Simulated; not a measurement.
**What a change does: single-point calculation on PC₃**

System: PC₃ (Pm-3m, 4 atoms in the cell).
Method of the first run: DFT PBE, scalar-relativistic, plane waves, PAW, spin-polarised.

The structure was made by a generator, so it may or may not be a known phase. Text and figures count atoms from 1; the logs count them from 0 in places.

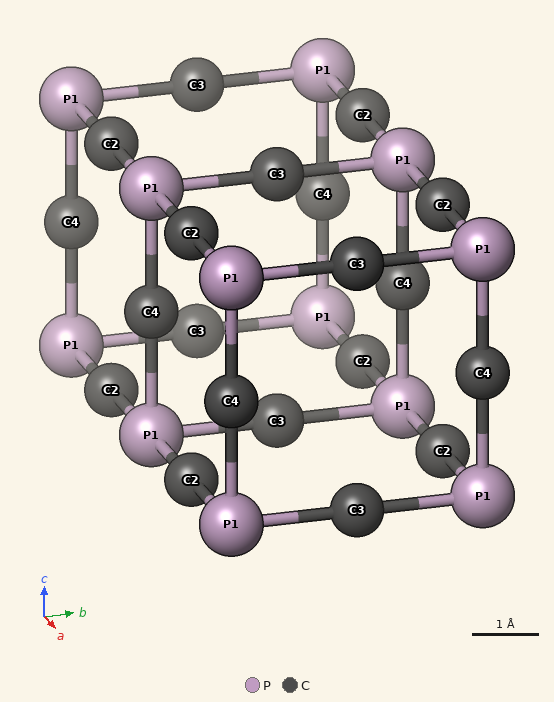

Fig. 1: The structure as given in the input (ball-and-stick view of the cell of the calculation, repeated 2 × 1 × 1, seen at an oblique angle; atoms are numbered from 1 in the order of the input). An atom can appear more than once, as a periodic image. Near neighbours in the periodic cell (some may lie outside the picture): P has 6 C at 2.02 Å; C has 2 P at 2.02 Å.

### Input, the first run
```yaml
crystal:
  lattice:
    - [4.03501238, 0.0, 0.0]
    - [0.0, 4.03501238, 0.0]
    - [0.0, 0.0, 4.03501238]
  atoms:
    - { symbol: P, position: [0.0, 0.0, 0.0] }
    - { symbol: C, position: [0.5, 0.0, 0.0], spin: 1.0 }
    - { symbol: C, position: [0.0, 0.5, 0.0], spin: 1.0 }
    - { symbol: C, position: [0.0, 0.0, 0.5], spin: 1.0 }
basis:
  ecutwfc: 420
kpoints:
  mp_grid: { grid: [4, 4, 4] }
hamiltonian:
  xc: pbe
scf:
  occupations: { method: gaussian, width: 0.1 }
  lower_state_search: "off"
output:
  forces: true
  stress: true
  eigenvalues: true
  populations: true
magnetization:
  spin_polarized: true
```

Launched with:
```bash
dft run input.yaml --threads 1 --pin off --max-ram 2560MiB --backend cpu --events-out ev --progress --plain --runs-dir out
```

Hardware: 1 thread of Intel Xeon @ 2.50GHz (Skylake/Cascade Lake), 189 GiB of memory available, shared host.

### Output, shortened to warnings, some set-up lines, iterations and results (the first run)
```
Basis set: ecut = 420 eV, 1309 PW (Γ), exchange–correlation on 54×54×54 points (8 copies of the dense FFT grid, shifted against one another)
Symmetry: 48 space group operations
k-points: 10 of 64
Initial density: superposition of atomic densities (chi_scale 0.1, normalization cell)
[...]
SCF iter   1: F=—  HF=-1495.270389 eV  |F-HF|=—  |Δ(HF+E_count)|=         —  Δρ=3.49e-2 (↑2.08e-2 ↓3.49e-2)  dr2=1.14e0  dr2_m=1.35e-1  M=1.835 μB ∫|m|=1.860 μB  β_m=0.30  …
SCF iter   2: F=—  HF=-1495.140540 eV  |F-HF|=—  |Δ(HF+E_count)|=   1.30e-1  Δρ=2.57e-2 (↑1.68e-2 ↓2.57e-2)  dr2=3.29e-1  dr2_m=1.43e-1  M=1.505 μB ∫|m|=1.564 μB  β_m=0.30  …
SCF iter   3: F=—  HF=-1495.146733 eV  |F-HF|=—  |Δ(HF+E_count)|=   6.19e-3  Δρ=1.58e-2 (↑1.19e-2 ↓1.58e-2)  dr2=6.58e-2  dr2_m=8.63e-2  M=1.455 μB ∫|m|=1.502 μB  β_m=0.30  …
SCF iter   4: F=—  HF=-1495.175979 eV  |F-HF|=—  |Δ(HF+E_count)|=   2.92e-2  Δρ=9.37e-3 (↑9.37e-3 ↓8.58e-3)  dr2=2.23e-3  dr2_m=4.79e-2  M=1.436 μB ∫|m|=1.472 μB  β_m=0.30  …
SCF iter   5: F=—  HF=-1495.199007 eV  |F-HF|=—  |Δ(HF+E_count)|=   2.30e-2  Δρ=7.56e-3 (↑6.87e-3 ↓7.56e-3)  dr2=4.28e-4  dr2_m=3.12e-2  M=1.379 μB ∫|m|=1.412 μB  β_m=0.30  …
[... 29 lines ...]
SCF iter  35: F=—  HF=-1495.292729 eV  |F-HF|=—  |Δ(HF+E_count)|=   5.86e-6  Δρ=1.35e-5 (↑1.35e-5 ↓1.30e-5)  dr2=7.72e-10  dr2_m=1.06e-7  M=0.299 μB ∫|m|=0.301 μB  β_m=0.42  …
SCF iter  36: F=-1495.292729 eV  HF=-1495.292729 eV  |F-HF|=2.60e-10  |Δ(HF+E_count)|=   4.15e-7  Δρ=6.68e-7 (↑5.43e-7 ↓6.68e-7)  dr2=3.77e-11  dr2_m=2.14e-10  M=0.302 μB …
SCF iter  37: F=-1495.292729 eV  HF=-1495.292729 eV  |F-HF|=2.79e-10  |Δ(HF+E_count)|=  8.14e-11  Δρ=7.06e-7 (↑6.49e-7 ↓7.06e-7)  dr2=4.22e-12  dr2_m=2.76e-10  M=0.302 μB …
SCF iter  38: F=-1495.292729 eV  HF=-1495.292729 eV  |F-HF|=1.77e-11  |Δ(HF+E_count)|=  9.93e-10  Δρ=1.73e-7 (↑1.57e-7 ↓1.73e-7)  dr2=3.71e-13  dr2_m=1.63e-11  M=0.302 μB …
SCF 1 converged in 38 iterations: F = -1495.292729 eV  dr2 = 3.71e-13
SCF converged after 38 iterations
Magnetization: 0.3018 μB (8.6509 up, 8.3491 down)
Absolute magnetization: 0.3035 μB (∫|ρ↑−ρ↓|, with the PAW one-centre terms)
Spin contamination: 0.0003 ħ² per cell (⟨S²⟩ above its minimum at these occupations)
Per-site moments (μB) at R_I (Å): [(0.01313595215562688, 0.8322213033750001), (0.06171261615242498, 0.8322213033750001), (0.061712616152425, 0.8322213033750001), (0.061712616152424946, 0.8322213033750001)]
Free energy (F): -1495.292729 eV
Harris-Foulkes:  -1495.292729 eV  (|F-HF|=1.77e-11)
Internal energy: -1495.277388 eV  (E = F + TS)
E sigma→0 (E₀):  -1495.285058 eV
Entropy (-TS):   -0.015342 eV (-3.835 meV/atom)
Fermi energy:    3.074868 eV
--- Per-component energies (eV) ---
  E_band       = -52.414899
  E_kinetic    = 299.543805
  E_local      = -505.039225  (includes V_loc(G=0)·N_el)
  E_nonlocal   = 113.284617
  E_hartree    = 142.113123
  E_xc         = -193.896053
  E_vxc        = -223.699340  (∫ρ·V_xc dr)
  E_paw        = -861.382000  (= ΣΔE_a)
  E_vpaw       = -20.731005  (= ΣTr[D̂ρ^β])
  E_aug_tail   = 0.000010  (compensation charges beyond the density's cutoff)
  E_ewald      = -489.901664
  E_smearing   = -0.015342  (= −TS)
  E_closure    = 0.000000  (closes the sum)
  Σ components = -1495.292729   (vs F -1495.292729, Δ=0.00e0)
--- Forces (eV/Å), atoms counted from 1 ---
  atom   1  P     -0.00000000     0.00000000     0.00000000
  atom   2  C      0.00000000    -0.00000000    -0.00000000
  atom   3  C      0.00000000    -0.00000000    -0.00000000
  atom   4  C      0.00000000     0.00000000    -0.00000000
  max |Σ_I F_I| component: 5.01e-30 eV/Å
--- Stress (GPa, compression-positive) ---
      -23.767951       0.000000       0.000000
        0.000000     -23.767951       0.000000
        0.000000      -0.000000     -23.767951
  P = ⅓ Tr σ = -23.7680 GPa (-237.680 kbar)
--- Löwdin populations: 4 sites ---
  site symbol       q [e]    m [muB]
     0      P      3.6830     0.0166
     1      C      4.3487     0.0947
     2      C      4.3487     0.0947
     3      C      4.3487     0.0947
  spilling = 0.015932 (of n_electrons = 17.000000)
```

The input of the second run differs as follows (lines with − go, lines with + come):
```diff
-    - [4.03501238, 0.0, 0.0]
-    - [0.0, 4.03501238, 0.0]
-    - [0.0, 0.0, 4.03501238]
+    - [3.5497299421, 0.0, 0.0]
+    - [0.0, 3.5497299421, 0.0]
+    - [0.0, 0.0, 3.5497299421]
-  mp_grid: { grid: [4, 4, 4] }
+  mp_grid: { grid: [6, 6, 6] }
```

Predict how the results change.

With the same functional and potentials, the second run lies 662.6 meV per atom lower (other lines of the input change too). The net moment of the cell goes from 0.30 to 0.00 μB. The pressure goes from −23.77 to −0.02 GPa. The volume per atom goes from 16.42 to 11.18 Å³. The SCF takes 17 iterations against 38. The irreducible k-points go from 10 to 20. The plane waves at Γ go from 1309 to 895. On the same kind of shared host the second run took about 0.66 times as long.

### Output, shortened to warnings, some set-up lines, iterations and results (the second run)
```
WARN: the starting moments were not kept: the SCF closed with an absolute magnetisation of 1.2e-6 μB, where they sum to 3 μB in size (3 sites). That is at most 0.1 of that sum. Measured as dr2_m measures the in/out step, that magnetisation stands 2.7e-13 eV from none, at or under the dr2_threshold of 1.0e-7 eV: it is no larger than a step whose dr2_m would equal this threshold. The system may …
Basis set: ecut = 420 eV, 895 PW (Γ), exchange–correlation on 48×48×48 points (8 copies of the dense FFT grid, shifted against one another)
Symmetry: 48 space group operations
k-points: 20 of 216
Initial density: superposition of atomic densities (chi_scale 0.1, normalization cell)
[...]
SCF iter   1: F=—  HF=-1498.189991 eV  |F-HF|=—  |Δ(HF+E_count)|=         —  Δρ=6.89e-2 (↑4.38e-2 ↓6.89e-2)  dr2=2.59e0  dr2_m=4.21e-1  M=1.004 μB ∫|m|=1.077 μB  β_m=0.30  …
SCF iter   2: F=—  HF=-1498.058194 eV  |F-HF|=—  |Δ(HF+E_count)|=   1.32e-1  Δρ=5.25e-2 (↑3.44e-2 ↓5.25e-2)  dr2=1.48e0  dr2_m=3.04e-1  M=0.731 μB ∫|m|=0.801 μB  β_m=0.30  …
SCF iter   3: F=—  HF=-1497.662296 eV  |F-HF|=—  |Δ(HF+E_count)|=   3.96e-1  Δρ=2.34e-2 (↑2.34e-2 ↓2.25e-2)  dr2=3.37e-2  dr2_m=2.09e-1  M=0.519 μB ∫|m|=0.586 μB  β_m=0.30  …
SCF iter   4: F=—  HF=-1497.764877 eV  |F-HF|=—  |Δ(HF+E_count)|=   1.03e-1  Δρ=1.84e-2 (↑1.84e-2 ↓1.83e-2)  dr2=9.46e-3  dr2_m=1.35e-1  M=0.400 μB ∫|m|=0.459 μB  β_m=0.30  …
SCF iter   5: F=—  HF=-1497.834959 eV  |F-HF|=—  |Δ(HF+E_count)|=   7.01e-2  Δρ=1.51e-2 (↑1.48e-2 ↓1.51e-2)  dr2=6.73e-4  dr2_m=9.20e-2  M=0.285 μB ∫|m|=0.338 μB  β_m=0.30  …
[... 8 lines ...]
SCF iter  14: F=-1497.942973 eV  HF=-1497.942973 eV  |F-HF|=1.73e-8  |Δ(HF+E_count)|=   1.97e-7  Δρ=7.10e-6 (↑6.33e-6 ↓7.10e-6)  dr2=1.05e-9  dr2_m=1.83e-8  M=0.000 μB …
SCF iter  15: F=-1497.942973 eV  HF=-1497.942973 eV  |F-HF|=2.95e-9  |Δ(HF+E_count)|=   2.81e-8  Δρ=2.77e-6 (↑2.73e-6 ↓2.77e-6)  dr2=4.48e-12  dr2_m=3.11e-9  M=0.000 μB …
SCF iter  16: F=-1497.942973 eV  HF=-1497.942973 eV  |F-HF|=1.15e-10  |Δ(HF+E_count)|=   5.36e-9  Δρ=5.42e-7 (↑5.28e-7 ↓5.42e-7)  dr2=1.01e-12  dr2_m=1.17e-10  M=0.000 μB …
SCF iter  17: F=-1497.942973 eV  HF=-1497.942973 eV  |F-HF|=0.00e0  |Δ(HF+E_count)|=  2.09e-10  Δρ=2.78e-8 (↑2.74e-8 ↓2.78e-8)  dr2=3.52e-14  dr2_m=3.06e-13  M=-0.000 μB …
SCF 1 converged in 17 iterations: F = -1497.942973 eV  dr2 = 3.52e-14
SCF converged after 17 iterations
Magnetization: -0.0000 μB (8.5000 up, 8.5000 down)
Absolute magnetization: 0.0000 μB (∫|ρ↑−ρ↓|, with the PAW one-centre terms)
Spin contamination: 0.0000 ħ² per cell (⟨S²⟩ above its minimum at these occupations)
Per-site moments (μB) at R_I (Å): [(1.8428407413445532e-8, 0.732131800558125), (-2.374985667038709e-7, 0.732131800558125), (-2.3749856668083178e-7, 0.732131800558125), (-2.374985666912624e-7, 0.732131800558125)]
Free energy (F): -1497.942973 eV
Harris-Foulkes:  -1497.942973 eV  (|F-HF|=0.00e0)
Internal energy: -1497.934595 eV  (E = F + TS)
E sigma→0 (E₀):  -1497.938784 eV
Entropy (-TS):   -0.008377 eV (-2.094 meV/atom)
Fermi energy:    6.531220 eV
--- Per-component energies (eV) ---
  E_band       = -5.950142
  E_kinetic    = 334.308940
  E_local      = -448.932736  (includes V_loc(G=0)·N_el)
  E_nonlocal   = 113.567158
  E_hartree    = 128.116464
  E_xc         = -204.434473
  E_vxc        = -237.682993  (∫ρ·V_xc dr)
  E_paw        = -863.684002  (= ΣΔE_a)
  E_vpaw       = -23.443459  (= ΣTr[D̂ρ^β])
  E_aug_tail   = 0.000017  (compensation charges beyond the density's cutoff)
  E_ewald      = -556.875963
  E_smearing   = -0.008377  (= −TS)
  E_closure    = -0.000000  (closes the sum)
  Σ components = -1497.942973   (vs F -1497.942973, Δ=0.00e0)
--- Forces (eV/Å), atoms counted from 1 ---
  atom   1  P     -0.00000000    -0.00000000    -0.00000000
  atom   2  C      0.00000000    -0.00000000     0.00000000
  atom   3  C      0.00000000     0.00000000     0.00000000
  atom   4  C      0.00000000     0.00000000     0.00000000
  max |Σ_I F_I| component: 4.74e-30 eV/Å
--- Stress (GPa, compression-positive) ---
       -0.015428       0.000000       0.000000
        0.000000      -0.015428       0.000000
        0.000000       0.000000      -0.015428
  P = ⅓ Tr σ = -0.0154 GPa (-0.154 kbar)
--- Löwdin populations: 4 sites ---
  site symbol       q [e]    m [muB]
     0      P      3.3633     0.0000
     1      C      4.4226    -0.0000
     2      C      4.4226    -0.0000
     3      C      4.4226    -0.0000
  spilling = 0.021704 (of n_electrons = 17.000000)
```

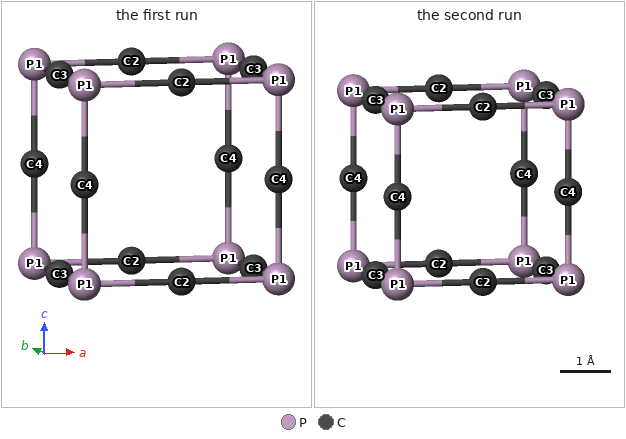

Fig. 2: The two input geometries at one scale (ball-and-stick view of the cell of the calculation, seen slightly off an axis). No atom moves by more than 0.005 Å relative to the cell. The volume changes by −31.9 %, with a = b = c 4.035 → 3.550 Å (−12.0 %). Among the contacts that change: P1–C2 2.018 → 1.775 Å.

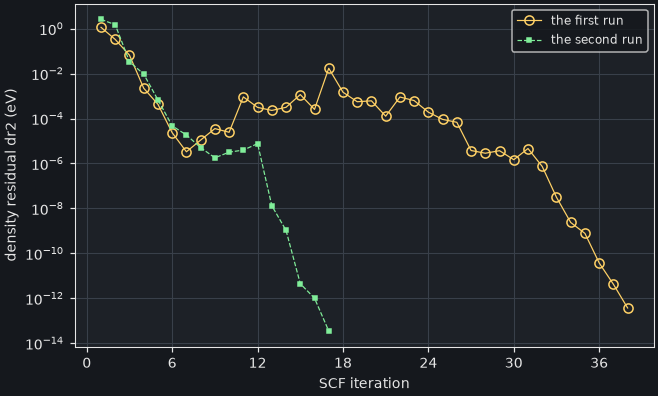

Fig. 3: Convergence of the two runs: density residual dr2 against the SCF iteration. The first run takes 38 iterations in all, and the second run takes 17.

### The two runs side by side

| quantity | the first run | the second run |
| --- | --- | --- |
| outcome | converged | converged |
| free energy per atom (eV) | −373.8232 | −374.4857 |
| energy per atom, smearing taken to zero (eV) | −373.8213 | −374.4847 |
| gap on the mesh (eV) | 0.00 | 0.00 |
| net moment of the cell (μB) | 0.30 | 0.00 |
| absolute moment of the cell (μB) | 0.30 | 0.00 |
| pressure (GPa) | −23.77 | −0.02 |
| volume per atom (Å³) | 16.42 | 11.18 |
| largest force (eV/Å) | 0.000 | 0.000 |
| SCF iterations | 38 | 17 |
| irreducible k-points | 10 | 20 |
| plane waves at Γ | 1309 | 895 |
| wall time (shared host) | 12 s | 8.2 s |

For the first run: The cell is under a tension of 24 GPa at this level, so it is not at its equilibrium volume. For the second run: Warnings: some starting moments were not kept.
